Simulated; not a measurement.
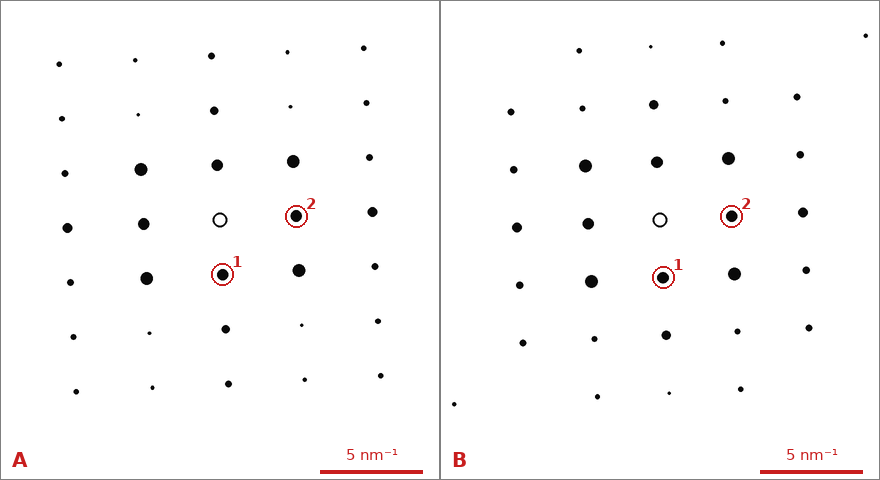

Kinematic electron diffraction patterns (200 kV, B = 0.5 Å², same scale) along [1-10] of the run's own cell, for the start and the end of one relaxation of Mg2Be with the program, DFT PBE, scalar-relativistic, plane waves, PAW. k mesh 16×16×16. The start is a generated model structure, and the relaxation ends in the nearest stationary point of its symmetry, not necessarily the ground state. Spot 1 is -1 -1 1 and spot 2 is 0 0 -1 in both.

Start structure:

```yaml
crystal:
  lattice:
    - [-1.76839, 2.33127, 3.49813]
    - [1.76839, -2.33127, 3.49813]
    - [1.76839, 2.33127, -3.49813]
  atoms:
    - { symbol: Mg, position: [0.21242, 0.21242, 0.00000] }
    - { symbol: Mg, position: [0.78758, 0.78758, 0.00000] }
    - { symbol: Be, position: [0.50000, 0.00000, 0.50000] }
```

Question: Which pattern belongs to the start structure, and which to the relaxed one?

Answer: B is the start: its cell gives d(1) = 3.498 Å, d(2) = 2.818 Å and an angle of 90.0°. A is the relaxed structure, with d(1) = 3.694 Å (+5.6 %), d(2) = 2.649 Å (-6.0 %) and 90.0°.

Question: What did the relaxation do to the structure and the energy?

Answer: The volume changed by -3.2 % to 18.62 Å³ an atom; with the mean shift removed, the atoms moved by up to 0.10 Å relative to the cell; the space group stayed Immm (No. 71); the free energy fell by 16 meV an atom. Relaxed cell: a = 4.668 Å, b = 4.668 Å, c = 4.668 Å, α = 139.93°, β = 119.15°, γ = 75.39°.

Cost: the PBE cell relaxation behind this (3 atoms in its input) needed 4.3 min of wall time on one thread of Arm Neoverse V2, with a peak memory of 0.75 GiB. Launch command: `dft run input.yaml --threads 1 --pin off --max-ram 2560MiB --backend cpu --events-out ev --progress --plain --runs-dir out`. The host was shared, so the time is rough. The program was a development build.
